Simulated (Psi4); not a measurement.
**Run report: BH₃, single-point calculation**

- system: BH₃
- method: CCSD/cc-pVTZ, RHF (Psi4 1.11)

The geometry comes from this level: PBE0-D4/def2-TZVP.

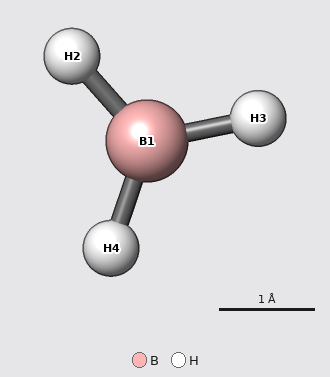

The structure (ball-and-stick view, seen on its broad side; atoms are numbered from 1 in the order of the input).

Input file (input.dat)
```
memory 1600 mb

molecule m {
  0 1
  B      0.013900    -0.015100    -0.005100
  H      0.982200     0.381700     0.568800
  H     -0.276200    -1.171800     0.043000
  H     -0.664400     0.744900    -0.626900
  symmetry c1
}

set {
  basis           cc-pVTZ
  scf_type        pk
  num_frozen_docc 1
  diis_max_vecs   4
}

e_tot, wfn = energy('ccsd', return_wfn=True)
```

Machine: 1 thread of Intel Xeon @ 2.50GHz (Skylake/Cascade Lake), 192 GiB of memory available, shared host.

Launch command:
```bash
psi4 -i input.dat -o output.dat -n 1
```

Output
```
Psi4 1.11 release

   => Loading Basis Set <=

    Name: CC-PVTZ
    Role: ORBITAL
    Keyword: BASIS

         ---------------------------------------------------------
                                   SCF
                              RHF Reference
                        1 Threads,   1525 MiB Core
         ---------------------------------------------------------

  ==> Geometry <==

    Molecular point group: c1
    Full point group: C1

    Geometry (in Angstrom), charge = 0, multiplicity = 1:

       Center              X                  Y                   Z               Mass
    ------------   -----------------  -----------------  -----------------  -----------------
         B            0.000007181934    -0.000007181934    -0.000014363868    11.009305360000
         H            0.968307181934     0.396792818066     0.573885636132     1.007825032230
         H           -0.290092818066    -1.156707181934     0.048085636132     1.007825032230
         H           -0.678292818066     0.759992818066    -0.621814363868     1.007825032230

  Running in c1 symmetry.

  Rotational constants: A =      7.82926  B =      7.82820  C =      3.91436 [cm^-1]
  Rotational constants: A = 234715.19328  B = 234683.61580  C = 117349.70254 [MHz]
  Nuclear repulsion =    7.418838234776623

  Charge       = 0
  Multiplicity = 1
  Electrons    = 8
  Nalpha       = 4
  Nbeta        = 4

  ==> Algorithm <==

  SCF Algorithm Type is PK.
  DIIS enabled.
  MOM disabled.
  Fractional occupation disabled.
  Guess Type is SAD.
  Energy threshold   = 1.00e-08
  Density threshold  = 1.00e-08
  Integral threshold = 1.00e-12

  ==> Primary Basis <==

  Basis Set: CC-PVTZ
    Blend: CC-PVTZ
    Number of shells: 28
    Number of basis functions: 72
    Number of Cartesian functions: 80
    Spherical Harmonics?: true
    Max angular momentum: 3

  ==> Integral Setup <==

  Using in-core PK algorithm.
   Calculation information:
      Number of atoms:                   4
      Number of AO shells:              28
      Number of primitives:             50
      Number of atomic orbitals:        80
      Number of basis functions:        72

      Integral cutoff                 1.00e-12
      Number of threads:                 1

  Performing in-core PK
  Using 6909012 doubles for integral storage.
  We computed 82621 shell quartets total.
  Whereas there are 82621 unique shell quartets.

  ==> DiskJK: Disk-Based J/K Matrices <==

    J tasked:                  Yes
    K tasked:                  Yes
    wK tasked:                  No
    Memory [MiB]:             1144
    Schwarz Cutoff:          1E-12

  Minimum eigenvalue in the overlap matrix is 2.2323549477E-03.
  Reciprocal condition number of the overlap matrix is 4.0775181873E-04.
    Using symmetric orthogonalization.

  ==> Pre-Iterations <==

  SCF Guess: Superposition of Atomic Densities via on-the-fly atomic UHF (no occupation information).

   -------------------------
    Irrep   Nso     Nmo
   -------------------------
     A         72      72
   -------------------------
    Total      72      72
   -------------------------

  ==> Iterations <==

                        Total Energy        Delta E     RMS |[F,P]|

   @RHF iter SAD:   -25.66771733212340   -2.56677e+01   0.00000e+00
   @RHF iter   1:   -26.39294074780353   -7.25223e-01   1.20115e-03 ADIIS/DIIS
   @RHF iter   2:   -26.39951079718896   -6.57005e-03   2.94296e-04 ADIIS/DIIS
   @RHF iter   3:   -26.40007508109210   -5.64284e-04   6.14771e-05 DIIS
   @RHF iter   4:   -26.40010472651439   -2.96454e-05   1.08961e-05 DIIS
   @RHF iter   5:   -26.40010558835974   -8.61845e-07   6.98921e-07 DIIS
   @RHF iter   6:   -26.40010559171157   -3.35183e-09   1.12644e-07 DIIS
   @RHF iter   7:   -26.40010559178719   -7.56160e-11   1.34595e-08 DIIS
   @RHF iter   8:   -26.40010559178815   -9.62785e-13   2.39836e-09 DIIS
  Energy and wave function converged.

  ==> Post-Iterations <==

    Orbital Energies [Eh]
    ---------------------

    Doubly Occupied:

       1A     -7.613168     2A     -0.703799     3A     -0.497891
       4A     -0.497881

    Virtual:

       5A      0.059679     6A      0.209993     7A      0.209999
       8A      0.212316     9A      0.281145    10A      0.281147
      11A      0.330616    12A      0.355045    13A      0.525597
      14A      0.525601    15A      0.559811    16A      0.559823
      17A      0.586543    18A      0.769390    19A      0.869367
      20A      0.869387    21A      0.944504    22A      1.110600
      23A      1.136369    24A      1.136394    25A      1.233505
      26A      1.233523    27A      1.456033    28A      1.456086
      29A      1.558790    30A      1.658916    31A      1.699205
      32A      1.699218    33A      1.925413    34A      2.011480
      35A      2.011486    36A      2.133332    37A      2.133348
      38A      2.194225    39A      2.242378    40A      2.263954
      41A      2.263998    42A      2.433284    43A      2.792500
      44A      2.792534    45A      3.044123    46A      3.044144
      47A      3.291889    48A      3.481976    49A      3.781847
      50A      3.781858    51A      3.877842    52A      3.877915
      53A      4.036098    54A      4.099282    55A      4.122490
      56A      4.253252    57A      4.253330    58A      4.269545
      59A      4.269563    60A      4.451110    61A      4.596959
      62A      4.596973    63A      4.673431    64A      4.756399
      65A      4.756455    66A      4.967685    67A      4.967717
      68A      5.137794    69A      5.137807    70A      5.367457
      71A      5.798798    72A      9.686471

    Final Occupation by Irrep:
              A
    DOCC [     4 ]
    NA   [     4 ]
    NB   [     4 ]

  @RHF Final Energy:   -26.40010559178815

   => Energetics <=

    Nuclear Repulsion Energy =              7.4188382347766231
    One-Electron Energy =                 -49.0124105197574451
    Two-Electron Energy =                  15.1934666931926721
    Total Energy =                        -26.4001055917881509

Computation Completed

Properties will be evaluated at   0.000000,   0.000000,   0.000000 [a0]

Properties computed using the SCF density matrix

 Multipole Moments:

 ------------------------------------------------------------------------------------
     Multipole            Electronic (a.u.)      Nuclear  (a.u.)        Total (a.u.)
 ------------------------------------------------------------------------------------

 L = 1.  Multiply by 2.5417464519 to convert [e a0] to [Debye]
 Dipole X            :          0.0001071           -0.0000804            0.0000267
 Dipole Y            :         -0.0000947            0.0000804           -0.0000143
 Dipole Z            :         -0.0002306            0.0001608           -0.0000698
 Magnitude           :                                                    0.0000761

 ------------------------------------------------------------------------------------

	total time  =          2 seconds =       0.03 minutes
 MINTS: Wrapper to libmints.

   Calculation information:
      Number of threads:                 1
      Number of atoms:                   4
      Number of AO shells:              28
      Number of SO shells:              28
      Number of primitives:             50
      Number of atomic orbitals:        80
      Number of basis functions:        72

      Number of irreps:                  1
      Integral cutoff                 1.00e-12
      Number of functions per irrep: [  72 ]

 OEINTS: Overlap, kinetic, potential, dipole, and quadrupole integrals
         stored in file 35.

      Computing two-electron integrals...done
      Computed 3343557 non-zero two-electron integrals.
        Stored in file 33.

	Wfn Parameters:
	--------------------
	Wavefunction         = CCSD
	Number of irreps     = 1
	Number of MOs        = 72
	Number of active MOs = 71
	AO-Basis             = NONE
	Semicanonical        = false
	Reference            = RHF
	Print Level          = 1

	IRREP	# MOs	# FZDC	# DOCC	# SOCC	# VIRT	# FZVR
	-----	-----	------	------	------	------	------
	 A	   72	    1	    3	    0	    68	    0
	Transforming integrals...
	IWL integrals will be deleted.
	(OO|OO)...
	Presorting SO-basis two-electron integrals.
	Sorting File: SO Ints (nn|nn) nbuckets = 1
	Constructing frozen core operators
	Starting first half-transformation.
	Sorting half-transformed integrals.
	First half integral transformation complete.
	Starting second half-transformation.
	Two-electron integral transformation complete.
	(OO|OV)...
	Starting second half-transformation.
	Two-electron integral transformation complete.
	(OO|VV)...
	Starting second half-transformation.
	Two-electron integral transformation complete.
	(OV|OO)...
	Starting first half-transformation.
	Sorting half-transformed integrals.
	First half integral transformation complete.
	Starting second half-transformation.
	Two-electron integral transformation complete.
	(OV|OV)...
	Starting second half-transformation.
	Two-electron integral transformation complete.
	(OV|VV)...
	Starting second half-transformation.
	Two-electron integral transformation complete.
	(VV|OO)...
	Starting first half-transformation.
	Sorting half-transformed integrals.
	First half integral transformation complete.
	Starting second half-transformation.
	Two-electron integral transformation complete.
	(VV|OV)...
	Starting second half-transformation.
	Two-electron integral transformation complete.
	(VV|VV)...
	Starting second half-transformation.
	Two-electron integral transformation complete.
	Frozen core energy     =    -24.64521233571208

	Size of irrep 0 of <ab|cd> integrals:     21.381 (MW) /    171.051 (MB)
	Total:                                    21.381 (MW) /    171.051 (MB)

	Size of irrep 0 of <ia|bc> integrals:      0.943 (MW) /      7.546 (MB)
	Total:                                     0.943 (MW) /      7.546 (MB)

	Size of irrep 0 of tijab amplitudes:       0.042 (MW) /      0.333 (MB)
	Total:                                     0.042 (MW) /      0.333 (MB)

	Nuclear Rep. energy          =      7.41883823477662
	SCF energy                   =    -26.40010559178815
	One-electron energy          =    -14.94832154173360
	Two-electron energy          =      5.77459005088107
	Reference energy             =    -26.40010559178798

	total time  =          3 seconds =       0.05 minutes
            **************************
            *                        *
            *        CCENERGY        *
            *                        *
            **************************

    Nuclear Rep. energy (wfn)     =    7.418838234776623
    SCF energy          (wfn)     =  -26.400105591788151
    Reference energy    (file100) =  -26.400105591787980

    Input parameters:
    -----------------
    Wave function   =     CCSD
    Reference wfn   =     RHF
    Brueckner       =     No
    Memory (Mbytes) =     1600.0
    Maxiter         =     50
    R_Convergence   =     1.0e-07
    E_Convergence   =     1.0e-06
    Restart         =     Yes
    DIIS            =     Yes
    AO Basis        =     NONE
    ABCD            =     NEW
    Cache Level     =     2
    Cache Type      =     LOW
    Print Level     =     1
    Num. of threads =     1
    # Amps to Print =     10
    Print MP2 Amps? =     No
    Analyze T2 Amps =     No
    Print Pair Ener =     No
    Local CC        =     No
    SCS-MP2         =     False
    SCSN-MP2        =     False
    SCS-CCSD        =     False

MP2 correlation energy -0.1133417622303770
                Solving CC Amplitude Equations
                ------------------------------
  Iter             Energy              RMS        T1Diag      D1Diag    New D1Diag    D2Diag
  ----     ---------------------    ---------   ----------  ----------  ----------   --------
     0        -0.113341762230377    0.000e+00    0.000000    0.000000    0.000000    0.110903
     1        -0.129418076802949    4.030e-02    0.004207    0.006006    0.006006    0.130861
     2        -0.134968618866120    1.301e-02    0.005879    0.008704    0.008704    0.139376
     3        -0.135079893243923    1.936e-03    0.006246    0.009303    0.009303    0.139994
     4        -0.135079927119897    4.608e-04    0.006320    0.009426    0.009426    0.140070
     5        -0.135075638359238    1.302e-04    0.006346    0.009463    0.009463    0.140056
     6        -0.135075889242614    3.696e-05    0.006352    0.009471    0.009471    0.140052
     7        -0.135076267246210    1.032e-05    0.006352    0.009472    0.009472    0.140052
     8        -0.135076201137349    2.599e-06    0.006352    0.009472    0.009472    0.140051
     9        -0.135076187204040    5.052e-07    0.006352    0.009473    0.009473    0.140051
    10        -0.135076192249946    1.361e-07    0.006352    0.009473    0.009473    0.140051
    11        -0.135076191886116    2.705e-08    0.006352    0.009473    0.009473    0.140051

    Iterations converged.

    Largest TIA Amplitudes:
              0  12         0.0062254415
              0   3        -0.0059095440
              1   4        -0.0049136298
              2   5         0.0049136054
              2  10        -0.0045258936
              1  11        -0.0045255965
              2  26         0.0030455590
              1  27        -0.0030453452
              2   1         0.0029988448
              1   2         0.0029983518

    Largest TIjAb Amplitudes:
      0   0   0   0        -0.0382643168
      0   0   0   7        -0.0256302067
      0   0   7   0        -0.0256302067
      2   2   5   5        -0.0250924596
      1   1   4   4        -0.0250919850
      1   1  11  11        -0.0232982802
      2   2  10  10        -0.0232945197
      0   2   0   9        -0.0226163883
      2   0   9   0        -0.0226163883
      0   1   0   8         0.0226163565

    SCF energy       (wfn)                    =  -26.400105591788151
    Reference energy (file100)                =  -26.400105591787980

    Opposite-spin MP2 correlation energy      =   -0.102001430248348
    Same-spin MP2 correlation energy          =   -0.011340331982029
    Singles MP2 correlation energy            =   -0.000000000000000
    MP2 correlation energy                    =   -0.113341762230377
      * MP2 total energy                      =  -26.513447354018357

    Opposite-spin CCSD correlation energy     =   -0.122884740838314
    Same-spin CCSD correlation energy         =   -0.012191451047802
    Singles CCSD correlation energy           =    0.000000000000000
    CCSD correlation energy                   =   -0.135076191886116
      * CCSD total energy                     =  -26.535181783674098

    Psi4 run time: 0:00:09.74
```

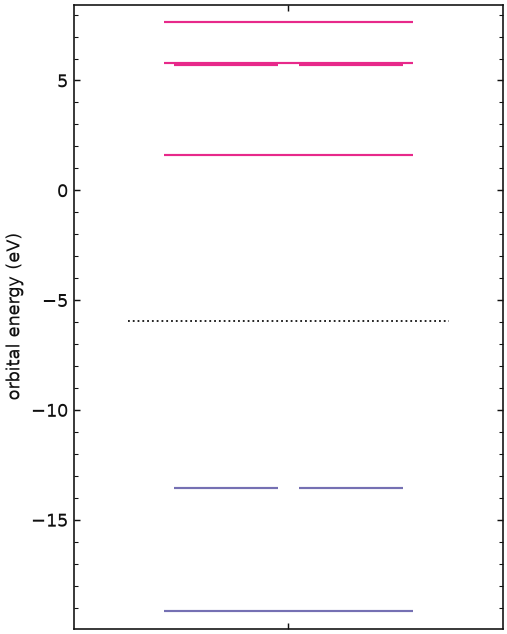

Orbital energies near the frontier (SCF reference); the dotted line parts filled from empty levels, and levels within 0.02 eV of each other stand side by side. Highest filled −13.55 eV, lowest empty 1.62 eV, 15.17 eV apart.

Results in brief

| quantity | value |
| --- | --- |
| outcome | converged |
| total energy | −26.535182 hartree |
| SCF energy | −26.400106 hartree |
| MP2 energy | −26.513447 hartree |
| CCSD energy | −26.535182 hartree |
| correlation energy | −0.135076 hartree |
| basis functions | 72 |
| T1 diagnostic | 0.006 |
| HOMO of the SCF reference | −13.55 eV |
| LUMO of the SCF reference | 1.62 eV |
| wall time | 11 s |
| peak memory | 0.52 GiB |
